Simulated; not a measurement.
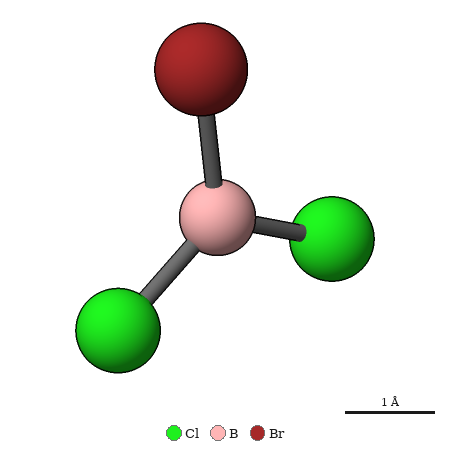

Rendered structure (ball-and-stick style).

Computed geometry: PBE0-D4/def2-TZVP optimisation. No frequency run is at hand to confirm it as a minimum.

Q: What is the molecular formula?

A: BBrCl₂, 4 atoms: 1 boron, 1 bromine and 2 chlorine.

Q: How many bonds of each kind are drawn?

A: 2 B–Cl, 1 B–Br.

Q: How many atoms are distinct by symmetry?

A: 3: 2 Cl, 1 B, 1 Br.

Q: What is the point group of this geometry?

A: C2v.

Run time: the PBE0-D4/def2-TZVP relaxation behind this (4 atoms in its input) took 25 s (wall time) on 4 threads (processor not recorded). The program was a development build.
